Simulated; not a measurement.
# Alpha-Ga2S3 ferroelectric layer bilayer (AB) in a perpendicular field

Wanted: the out-of-plane response of the alpha-Ga2S3 ferroelectric layer bilayer (AB). A positive field points along +c.

Method: plane-wave DFT, PBE-D3(BJ), built-in PAW.

## Step 1: Starting point

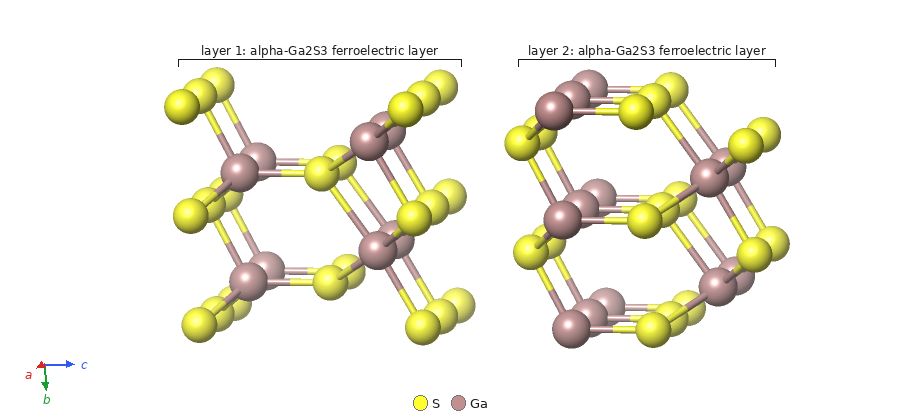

The cell as given, from the side, with the c axis across the page (sulfur yellow, gallium pink). 2×2×1 cells are drawn. Bonds to atoms that aren't drawn are left out. Some periodic images of atoms are drawn too.

The cell holds 10 atoms: 6 S and 4 Ga. Cell: a = 3.650 Å, b = 3.650 Å, c = 61.809 Å, α = 90.0°, β = 90.0°, γ = 120.0°. Regions: layer 1: alpha-Ga2S3 ferroelectric layer, 5 atoms (3 S and 2 Ga); layer 2: alpha-Ga2S3 ferroelectric layer, 5 atoms (3 S and 2 Ga). Vacuum lies along c.

## Step 2: Relaxing the slab

The starting cell is a guess, so the in-plane lattice and the atoms are relaxed first, with the slab cut off from its images along the normal.

The input, input.yaml:

```yaml
crystal:
  lattice:
    - [3.65, 0.0, 0.0]
    - [-1.825, 3.1609927238, 0.0]
    - [0.0, 0.0, 61.8085709706]
  atoms:
    - { symbol: S, position: [0.0, 0.0, 0.3753524735] }
    - { symbol: Ga, position: [0.3333333333, 0.6666666667, 0.3935943549] }
    - { symbol: S, position: [0.3333333333, 0.6666666667, 0.430320653] }
    - { symbol: Ga, position: [0.6666666667, 0.3333333333, 0.4555077887] }
    - { symbol: S, position: [0.0, 0.0, 0.4757315211] }
    - { symbol: S, position: [0.6666666667, 0.3333333333, 0.5242684789] }
    - { symbol: Ga, position: [0.0, 0.0, 0.5425103602] }
    - { symbol: S, position: [0.0, 0.0, 0.5792366583] }
    - { symbol: Ga, position: [0.3333333333, 0.6666666667, 0.604423794] }
    - { symbol: S, position: [0.6666666667, 0.3333333333, 0.6246475265] }
  periodic: [true, true, false]
kpoints:
  mp_grid: { grid: [12, 12, 1] }
hamiltonian:
  xc: pbe
  dispersion: d3bj
scf:
  occupations: { method: fermi_dirac, width: 0.05 }
  convergence: { dr2_threshold: 1.0e-09 }
relax:
  f_tol: 0.004
  max_steps: 90
  cell: {}
output:
  write_potential: true
  write_density: true
  volumetric_format: npy
```

Run with:

```bash
dft run input.yaml --threads 4 --pin off --max-ram 8192MiB --backend cpu --events-out ev --progress --plain --runs-dir out
```

Numbers of over 12 decimals in the logs are rounded to 6 here.

What it wrote:

```text
Warning: relax.cell: scf.convergence.dr2_threshold = 1e-9 eV is looser than the 1.54895756315e-10 eV advised for a relaxation that steers and ends on the stress (1e-10 eV for each atom of the cell: 10, times the square of relax.cell.stress_2d_tol = 0.05 N/m over 25.4 Å (the atoms' height at the walk's start and 5 Å past either face), 1.968e-2 GPa, over a crystal's default 0.05). What an SCF threshold leaves in a stress goes as its square root, and in the free energy as the threshold itself, and one threshold admits the most on a small cell: [figures from the program's tests cut] Set scf.convergence.dr2_threshold to 1.54895756315e-10 eV or tighter. [rest of the remark cut]
Engine: dft, x86_64-unknown-linux-gnu
Pseudopotentials: kind: paw
Pseudopotential: S, paw, valence charge 6, recommended cutoff 420 eV (normal), S.paw
Pseudopotential: Ga, paw, valence charge 13, recommended cutoff 420 eV (normal), Ga.paw
Functional definition: PBE
  parameter kappa = 0.804
  parameter beta = 0.066725
  exchange = pbe_x(kappa = kappa, mu = beta*pi^2/3)
  correlation = pbe_c(beta = beta)
Crystal: 10 atoms, lattice volume = 713.124 Å³
Basis set: ecut = 420 eV, 13731 PW (Γ), exchange–correlation on 50×50×864 points (8 copies of the dense FFT grid, shifted against one another)
Bands: 54, of which v1, the nominal top of the filled ones, is band 44 counted from 1 (43 counted from 0)
Symmetry: 6 space group operations
Space group: P3m1 (ITA 156), of the structure as read, at distance tolerance 8.9e-5 Å
k-points: 19 of 144 (time reversal used)
Non-local potential: S, projectors of the file, l = 0: 2, l = 1: 2, l = 2: 2
Non-local potential: Ga, projectors of the file, l = 0: 2, l = 1: 2, l = 2: 3, l = 3: 1
PAW form: soft (Blöchl's): semilocal exchange-correlation on the pseudo side does not see the compensation charge
PAW one-centre angular grid: S, 110 points (default); XC on 64 Gauss nodes
PAW one-centre angular grid: Ga, 590 points (default); XC on 64 Gauss nodes
Initial density: superposition of atomic densities (neutral atoms: chi_scale 0, normalization atom), corrected by the library's trained network
Initial wavefunctions: pseudopotential atomic-orbital guess
Functional: x = pbe(κ = 0.804, μ = 0.219515), c = pbe(β = 0.066725)
SCF iter   1: F=—  HF=-20552.852334 eV  |F-HF|=—  |Δ(HF+E_count)|=         —  Δρ=1.19e-3  dr2=5.49e-1  ethr=1.77e-3  ⟨swp⟩=12.5  Hψ=6331  notcnv=0  defer=19
preconditioner: auto → Resta (q_TF=auto, 1.925 Å⁻¹)  ε∞=1.9  [insulator: Δε(μ)=1.468 eV  Ē_g=13.481 eV  σ=0.050 eV  W_gap=1.00  n_scr=36 (ndim 8)  ℏωp=13.0 eV  f_vac=0.694  D(μ)=0.00/eV (n_scr^D=0)  ε∞_Penn≈1.9  vacuum switching on, ρ_ref=1.3e-2 e/Å³]
SCF iter   2: F=—  HF=-20553.961772 eV  |F-HF|=—  |Δ(HF+E_count)|=    1.11e0  Δρ=1.94e-2  dr2=2.89e2  ethr=6.24e-4  ⟨swp⟩=5.2  Hψ=1820  notcnv=0  defer=62  recentre
preconditioner: auto → LDOS  [metal: Δε(μ)=0.011 eV  Ē_g=13.038 eV  σ=0.050 eV  W_gap=0.05  n_scr=36 (ndim 8)  ℏωp=13.0 eV  f_vac=0.694  D(μ)=8.14/eV (n_scr^D=28)  β→1.0]
SCF iter   3: F=—  HF=-20552.841513 eV  |F-HF|=—  |Δ(HF+E_count)|=    1.12e0  Δρ=8.75e-4  dr2=4.57e-1  ethr=6.24e-4  ⟨swp⟩=4.4  Hψ=1772  notcnv=0  defer=39
SCF iter   4: F=—  HF=-20552.831179 eV  |F-HF|=—  |Δ(HF+E_count)|=   1.03e-2  Δρ=7.57e-4  dr2=3.81e-1  ethr=5.19e-4  ⟨swp⟩=1.5  Hψ=1244  notcnv=0  defer=47
SCF iter   5: F=—  HF=-20552.824037 eV  |F-HF|=—  |Δ(HF+E_count)|=   7.14e-3  Δρ=6.39e-4  dr2=3.23e-1  ethr=4.33e-4  ⟨swp⟩=1.6  Hψ=991  notcnv=0  defer=49
SCF iter   6: F=—  HF=-20552.815369 eV  |F-HF|=—  |Δ(HF+E_count)|=   8.67e-3  Δρ=5.94e-4  dr2=2.61e-1  ethr=3.67e-4  ⟨swp⟩=1.6  Hψ=1050  notcnv=0  defer=50
SCF iter   7: F=—  HF=-20552.806119 eV  |F-HF|=—  |Δ(HF+E_count)|=   9.25e-3  Δρ=5.27e-4  dr2=1.97e-1  ethr=2.97e-4  ⟨swp⟩=2.2  Hψ=1325  notcnv=0  defer=66
SCF iter   8: F=—  HF=-20552.795718 eV  |F-HF|=—  |Δ(HF+E_count)|=   1.04e-2  Δρ=4.31e-4  dr2=1.25e-1  ethr=2.24e-4  ⟨swp⟩=2.1  Hψ=1049  notcnv=0  defer=71
SCF iter   9: F=—  HF=-20552.786249 eV  |F-HF|=—  |Δ(HF+E_count)|=   9.47e-3  Δρ=3.46e-4  dr2=6.06e-2  ethr=1.42e-4  ⟨swp⟩=2.4  Hψ=1268  notcnv=0  defer=65
SCF iter  10: F=—  HF=-20552.779206 eV  |F-HF|=—  |Δ(HF+E_count)|=   7.04e-3  Δρ=3.98e-4  dr2=4.17e-2  ethr=6.89e-5  ⟨swp⟩=3.5  Hψ=1603  notcnv=0  defer=70
SCF iter  11: F=—  HF=-20552.777826 eV  |F-HF|=—  |Δ(HF+E_count)|=   1.38e-3  Δρ=1.62e-4  dr2=2.71e-3  ethr=4.73e-5  ⟨swp⟩=2.0  Hψ=1196  notcnv=0  defer=67
SCF iter  12: F=—  HF=-20552.777882 eV  |F-HF|=—  |Δ(HF+E_count)|=   5.67e-5  Δρ=1.43e-4  dr2=4.90e-3  ethr=3.08e-6  ⟨swp⟩=2.6  Hψ=1443  notcnv=0  defer=67
SCF iter  13: F=—  HF=-20552.777813 eV  |F-HF|=—  |Δ(HF+E_count)|=   6.98e-5  Δρ=1.03e-4  dr2=3.43e-3  ethr=3.08e-6  ⟨swp⟩=1.3  Hψ=986  notcnv=0  defer=67
SCF iter  14: F=—  HF=-20552.777676 eV  |F-HF|=—  |Δ(HF+E_count)|=   1.36e-4  Δρ=4.09e-5  dr2=6.47e-4  ethr=3.08e-6  ⟨swp⟩=1.3  Hψ=969  notcnv=0  defer=67
SCF iter  15: F=—  HF=-20552.777650 eV  |F-HF|=—  |Δ(HF+E_count)|=   2.62e-5  Δρ=1.20e-5  dr2=4.67e-5  ethr=7.35e-7  ⟨swp⟩=2.0  Hψ=1169  notcnv=0  defer=67
SCF iter  16: F=—  HF=-20552.777621 eV  |F-HF|=—  |Δ(HF+E_count)|=   2.92e-5  Δρ=1.58e-5  dr2=1.16e-4  ethr=5.31e-8  ⟨swp⟩=2.8  Hψ=1350  notcnv=0  defer=67
SCF iter  17: F=—  HF=-20552.777618 eV  |F-HF|=—  |Δ(HF+E_count)|=   2.66e-6  Δρ=9.03e-6  dr2=3.37e-5  ethr=5.31e-8  ⟨swp⟩=1.2  Hψ=958  notcnv=0  defer=67
SCF iter  18: F=—  HF=-20552.777618 eV  |F-HF|=—  |Δ(HF+E_count)|=   4.47e-8  Δρ=2.68e-6  dr2=1.25e-6  ethr=3.83e-8  ⟨swp⟩=1.9  Hψ=986  notcnv=0  defer=67
SCF iter  19: F=—  HF=-20552.777767 eV  |F-HF|=—  |Δ(HF+E_count)|=   1.49e-4  Δρ=1.61e-6  dr2=8.97e-8  ethr=1.42e-9  ⟨swp⟩=2.6  Hψ=1412  notcnv=0  defer=67
SCF iter  20: F=—  HF=-20552.777767 eV  |F-HF|=—  |Δ(HF+E_count)|=   3.43e-9  Δρ=6.40e-7  dr2=1.01e-8  ethr=1.02e-10  ⟨swp⟩=2.8  Hψ=1713  notcnv=0  defer=67
SCF iter  21: F=—  HF=-20552.777767 eV  |F-HF|=—  |Δ(HF+E_count)|=   4.90e-9  Δρ=3.26e-7  dr2=3.19e-9  ethr=1.15e-11  ⟨swp⟩=2.9  Hψ=1969  notcnv=0  defer=67
SCF iter  22: F=-20552.777767 eV  HF=-20552.777767 eV  |F-HF|=7.60e-10  |Δ(HF+E_count)|=  6.80e-10  Δρ=1.08e-7  dr2=5.43e-10  ethr=1.14e-12  ⟨swp⟩=8.1  Hψ=8039  notcnv=0
SCF 1 converged in 22 iterations: F = -20552.777767 eV  dr2 = 5.43e-10
  greatest PAW one-centre occupation: 0.996 electrons in one spin orbital (limit 2), on the Ga atom at site 3 (counted from 0), in its partial waves of l = 2
[...]
SCF iter  11: F=—  HF=-20553.073102 eV  |F-HF|=—  |Δ(HF+E_count)|=  1.49e-10  Δρ=2.37e-7  dr2=3.83e-9  ethr=1.82e-11  ⟨swp⟩=2.7  Hψ=1520  notcnv=0  defer=62
SCF iter  12: F=—  HF=-20553.073102 eV  |F-HF|=—  |Δ(HF+E_count)|=   1.60e-9  Δρ=1.01e-7  dr2=2.37e-9  ethr=1.14e-12  ⟨swp⟩=10.5  Hψ=7892  notcnv=0
SCF iter  13: F=-20553.073102 eV  HF=-20553.073102 eV  |F-HF|=9.35e-10  |Δ(HF+E_count)|=  8.73e-11  Δρ=7.28e-8  dr2=4.34e-10  ethr=1.14e-12  ⟨swp⟩=8.1  Hψ=6841  notcnv=0
SCF 3 converged in 13 iterations: F = -20553.073102 eV  dr2 = 4.34e-10
relax step   3: F+E_penalty+E_count = -20553.07310237 eV  Δ(F+E_penalty+E_count) = -6.401e-2 eV  max|allowed force component| = 1.444e-1 eV/Å  Δτ_max = 0.1420 Å  P = -0.849 N/m  Ω = 700.178 Å³  energy of the carried Pulay correction = +7.245e-4 eV  fix = [c, alpha, beta]  reactions: c -0.000 N/m  (13 SCF iters, accepted)
[...]
relax step   4: F+E_penalty+E_count = -20553.07668037 eV  Δ(F+E_penalty+E_count) = -3.578e-3 eV  max|allowed force component| = 3.662e-2 eV/Å  Δτ_max = 0.0189 Å  P = -0.032 N/m  Ω = 695.892 Å³  energy of the carried Pulay correction = +9.672e-4 eV  fix = [c, alpha, beta]  reactions: c -0.000 N/m  (11 SCF iters, accepted)
[...]
relax step   5: F+E_penalty+E_count = -20553.07674112 eV  Δ(F+E_penalty+E_count) = -6.075e-5 eV  max|allowed force component| = 4.121e-2 eV/Å  Δτ_max = 0.0157 Å  P = -0.012 N/m  Ω = 695.115 Å³  energy of the carried Pulay correction = +1.011e-3 eV  fix = [c, alpha, beta]  reactions: c -0.000 N/m  (11 SCF iters, accepted)
[...]
relax step   6: F+E_penalty+E_count = -20553.07691939 eV  Δ(F+E_penalty+E_count) = -1.783e-4 eV  max|allowed force component| = 1.617e-3 eV/Å  Δτ_max = 0.0027 Å  P = -0.002 N/m  Ω = 695.408 Å³  energy of the carried Pulay correction = +9.948e-4 eV  fix = [c, alpha, beta]  reactions: c -0.000 N/m  (10 SCF iters, accepted)
Initial wavefunctions: pseudopotential atomic-orbital guess (no wavefunctions were taken with the density)
iter 1 solved again at ethr=1.67e-7 eV; its pass at ethr=3.10e-3 eV (dr2=1.47e-4 eV) is discarded
SCF iter   1: F=—  HF=-20553.075863 eV  |F-HF|=—  |Δ(HF+E_count)|=         —  Δρ=1.48e-5  dr2=5.20e-7  ethr=1.67e-7  ⟨swp⟩=5.6  Hψ=11332  notcnv=0
preconditioner: auto → LDOS  [insulator: Δε(μ)=0.422 eV  Ē_g=13.628 eV  σ=0.050 eV  W_gap=0.97  n_scr=38 (ndim 8)  ℏωp=13.2 eV  f_vac=0.701  D(μ)=0.05/eV (n_scr^D=2)  ε∞_Penn≈1.9  β→1.0]
SCF iter   2: F=—  HF=-20553.075874 eV  |F-HF|=—  |Δ(HF+E_count)|=   1.15e-5  Δρ=1.19e-5  dr2=4.64e-7  ethr=5.90e-10  ⟨swp⟩=3.5  Hψ=2794  notcnv=0
SCF iter   3: F=—  HF=-20553.075874 eV  |F-HF|=—  |Δ(HF+E_count)|=   4.63e-7  Δρ=6.25e-6  dr2=2.16e-7  ethr=5.27e-10  ⟨swp⟩=2.0  Hψ=1862  notcnv=0
SCF iter   4: F=—  HF=-20553.075873 eV  |F-HF|=—  |Δ(HF+E_count)|=   2.03e-7  Δρ=1.96e-6  dr2=2.49e-8  ethr=2.46e-10  ⟨swp⟩=3.5  Hψ=2406  notcnv=0
SCF iter   5: F=—  HF=-20553.075873 eV  |F-HF|=—  |Δ(HF+E_count)|=   1.95e-8  Δρ=3.43e-7  dr2=3.16e-9  ethr=2.83e-11  ⟨swp⟩=2.5  Hψ=2169  notcnv=0
SCF iter   6: F=-20553.075873 eV  HF=-20553.075873 eV  |F-HF|=5.60e-10  |Δ(HF+E_count)|=   1.10e-9  Δρ=1.16e-7  dr2=6.56e-10  ethr=1.14e-12  ⟨swp⟩=16.8  Hψ=9158  notcnv=0
SCF 7 converged in 6 iterations: F = -20553.075873 eV  dr2 = 6.56e-10
relax step   7: F+E_penalty+E_count = -20553.07587336 eV  Δ(F+E_penalty+E_count) = +1.046e-3 eV  max|allowed force component| = 1.642e-3 eV/Å  Δτ_max = 0.0000 Å  P = +0.002 N/m  Ω = 695.408 Å³  fix = [c, alpha, beta]  reactions: c +0.000 N/m  stress off target by 1.62e-3 N/m on what of the cell is left free  SCF on the basis re-selected at this cell (its energy is not comparable with the rows above)  (6 SCF iters)
basis re-selected at this cell: Δ(F+E_penalty+E_count) = +1.046e-3 eV, ΔP = +0.004 N/m vs the last step (what re-selecting the basis moved, of the pressure what is left beyond the Pulay correction that the steps carried, after the strain that the cell walked since its last selection, with what the two solves' SCF thresholds leave and, on support functions, any second-order correction that the steps lacked; it is no m [...]
WARN: The output density's exchange-correlation potential varies sharply where the density is thin. Do not read a vacuum level from v_tot or v_xc, or from such a field of the output density. On a cell that repeats whose density bears no net charge and no dipole along the vacuum's axis use v_es (v_loc + v_h of the components); under efield.dipole_correction with no amplitude use v_es + v_field, which holds any externa [...]
SCF converged after 6 iterations
Free energy (F): -20553.075873 eV
Harris-Foulkes:  -20553.075873 eV  (|F-HF|=5.60e-10)
Internal energy: -20553.075102 eV  (E = F + TS)
E sigma→0 (E₀):  -20553.075488 eV
Entropy (-TS):   -0.000771 eV (-0.077 meV/atom)
Fermi energy:    -5.151894 eV
--- Per-component energies (eV) ---
  E_band       = -1372.011529
  E_kinetic    = 1102.923868
  E_local      = -612951.963676  (includes V_loc(G=0)·N_el)
  E_nonlocal   = 1882.255375
  E_hartree    = 305523.093990
  E_xc         = -855.565085
  E_vxc        = -752.611423  (∫ρ·V_xc dr)
  E_paw        = -11571.391519  (= ΣΔE_a)
  E_vpaw       = -1698.798476  (= ΣTr[D̂ρ^β])
  E_aug_tail   = -0.000421  (compensation charges beyond the density's cutoff)
  E_ewald      = 296320.248507
  E_disp       = -2.676141  (pairwise vdW)
  E_smearing   = -0.000771  (= −TS)
  E_closure    = -0.000000  (closes the sum)
  Σ components = -20553.075873   (vs F -20553.075873, Δ=0.00e0)
--- Forces (eV/Å), atoms counted from 1 ---
  atom   1  S      0.00000000    -0.00000000     0.00047729
  atom   2  Ga     0.00000000     0.00000000    -0.00100299
  atom   3  S      0.00000000    -0.00000000    -0.00047058
  atom   4  Ga     0.00000000     0.00000000     0.00156043
  atom   5  S      0.00000000     0.00000000    -0.00106107
  atom   6  S      0.00000000    -0.00000000     0.00046323
  atom   7  Ga    -0.00000000     0.00000000    -0.00100783
  atom   8  S     -0.00000000    -0.00000000     0.00007244
  atom   9  Ga     0.00000000     0.00000000     0.00164230
  atom  10  S      0.00000000     0.00000000    -0.00066931
  max |Σ_I F_I| component: 3.89e-6 eV/Å
--- 2D stress c σ (N/m, compression-positive) ---
        0.001616      -0.000000      -0.000000
       -0.000000       0.001616       0.000000
       -0.000000       0.000000       0.000000
  P = ½ c Tr σ = 0.0016 N/m
--- Band table (eV; the first three rows and the last of 19) ---
  k-point 0: bands = [... 40 lower, -5.6974, -5.6974, -5.5857, -5.5857, -4.9665, -3.7722, -3.3206, -2.3307, ... 6 higher]
  k-point 1: bands = [... 40 lower, -6.2444, -5.9974, -5.7540, -5.4320, -4.5859, -3.4058, -3.0366, -2.1782, ... 6 higher]
  k-point 2: bands = [... 40 lower, -6.4948, -6.4211, -6.1674, -5.3885, -4.0967, -3.2525, -2.7096, -2.4382, ... 6 higher]
  k-point 18: bands = [... 40 lower, -7.8717, -7.3954, -7.1315, -5.7999, -4.2174, -3.4919, -2.8631, -2.0790, ... 6 higher]
  the weakly bound empty levels are not read free of the cell's end (no_gap_told)
--- Relaxed structure (6 steps of the walk, 6 accepted, 1 SCFs on fresh bases) ---
  F+E_penalty+E_count = -20553.07587336 eV   max|allowed force component| = 1.642e-3 eV/Å   (the final SCF, on the basis selected at the relaxed cell)
  cell:  # Å, volume = 695.4083 Å³
    - [3.604378, 0.0, 0]
    - [-1.802189, 3.121483, 0]
    - [0, 0, 61.8085709706]
  atoms:
    - { symbol: S, position: [0, 0, 0.378921] }
    - { symbol: Ga, position: [0.333333, 0.666667, 0.396082] }
    - { symbol: S, position: [0.333333, 0.666667, 0.431723] }
    - { symbol: Ga, position: [0.666667, 0.333333, 0.456514] }
    - { symbol: S, position: [0, 0, 0.475009] }
    - { symbol: S, position: [0.666667, 0.333333, 0.524802] }
    - { symbol: Ga, position: [0, 0, 0.541866] }
    - { symbol: S, position: [0, 0, 0.577499] }
    - { symbol: Ga, position: [0.333333, 0.666667, 0.602310] }
    - { symbol: S, position: [0.666667, 0.333333, 0.620868] }
```

Elapsed: 5.4 min, on 4 threads of Intel Xeon at 2.50GHz (Skylake/Cascade Lake), shared host; peak memory 1.5 GiB; 20 min of CPU time.

The steps of the relaxation:

| step | energy less that of the first step (eV) | largest force component (eV/Å) | volume (Å³) |
| --- | --- | --- | --- |
| 1 | 0.0000 | 1.0776 | 713.12 |
| 2 | -0.2313 | 0.5662 | 712.87 |
| 3 | -0.2953 | 0.1444 | 700.18 |
| 4 | -0.2989 | 0.0366 | 695.89 |
| 5 | -0.2990 | 0.0412 | 695.11 |
| 6 | -0.2992 | 0.0016 | 695.41 |
| 7* | -0.2981 | 0.0016 | 695.41 |

Relaxation steps marked * repeat the geometry before them on a plane-wave basis chosen anew for their cell, so energy and pressure can jump there.

Forces are held to the 6 operations that the run works with; a distortion that breaks them can't arise in this run.

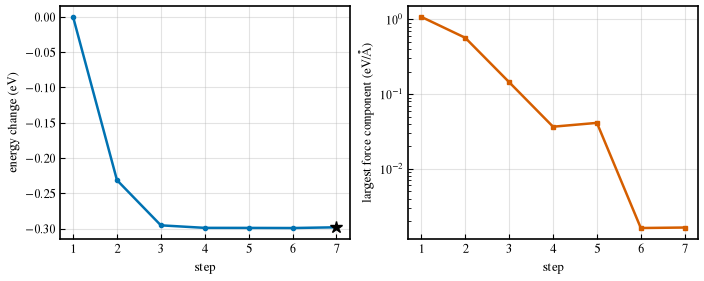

Energy and largest force along the relaxation. Stars mark steps on a basis chosen anew.

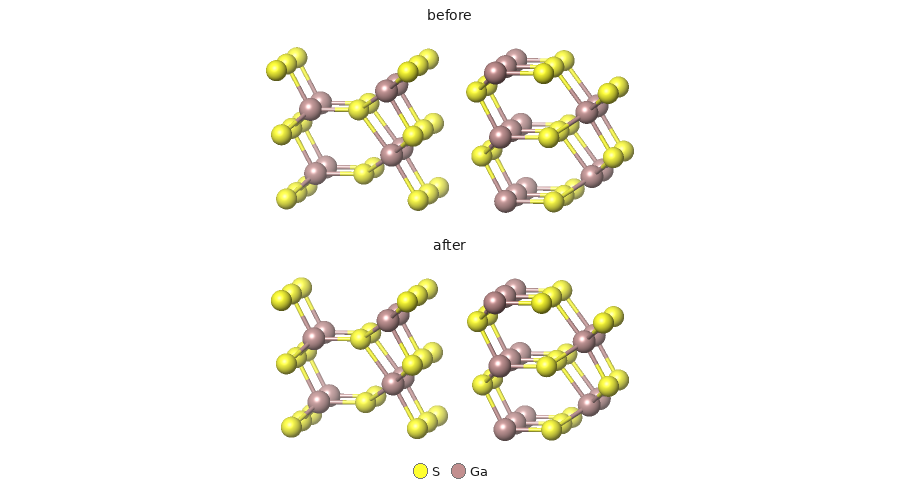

Before and after, at one scale. Bonds to atoms that aren't drawn are left out.

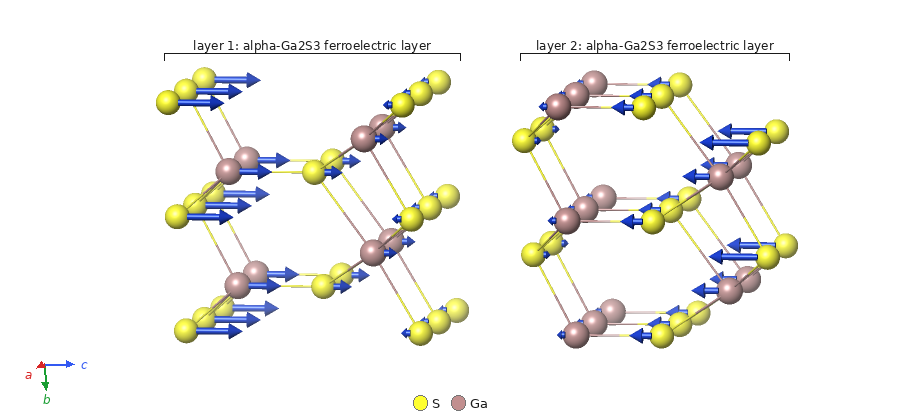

Displacements in the relaxation, exaggerated, measured against the changing cell; the longest in the cell stands for 0.23 Å. Bonds to atoms that aren't drawn are left out. 2×2×1 cells are drawn. Some periodic images of atoms are drawn too.

| cell as run | before | after | change |
| --- | --- | --- | --- |
| a (Å) | 3.650 | 3.604 | -1.2 % |
| b (Å) | 3.650 | 3.604 | -1.2 % |

The atoms that moved most (Å, along periodic axes as changes of fractional coordinates times the final cell, across vacuum about the mean position):

| atom | dx | dy | dz | length |
| --- | --- | --- | --- | --- |
| S10 | 0.000 | 0.000 | -0.234 | 0.234 |
| S1 | 0.000 | 0.000 | 0.221 | 0.221 |
| Ga2 | 0.000 | 0.000 | 0.154 | 0.154 |
| Ga9 | 0.000 | 0.000 | -0.131 | 0.131 |
| S8 | 0.000 | 0.000 | -0.107 | 0.107 |
| S3 | 0.000 | 0.000 | 0.087 | 0.087 |
| Ga4 | 0.000 | 0.000 | 0.062 | 0.062 |
| S5 | 0.000 | 0.000 | -0.045 | 0.045 |

Numbers from this step:

| Quantity | Value |
| --- | --- |
| energy at zero smearing | -20553.0755 eV |

The lattice constant a goes from 3.650 to 3.604 Å.

[end of part 1 of 3]

[Logs are printed without paths, hosts, clocks, repeated set-up lines and the standing remarks that a program may print on its own settings, such as how far it seeks lower states.]

[Hosts, paths, dates, database ids (printed as entryN), source tags and the programs' standing remarks are cut or masked in the printed files.]

[Maps of the electrostatic potential energy from the program leave out the sawtooth potential of an applied field or a dipole correction, so their vacuum need not be flat; planar profiles and work functions include it.]
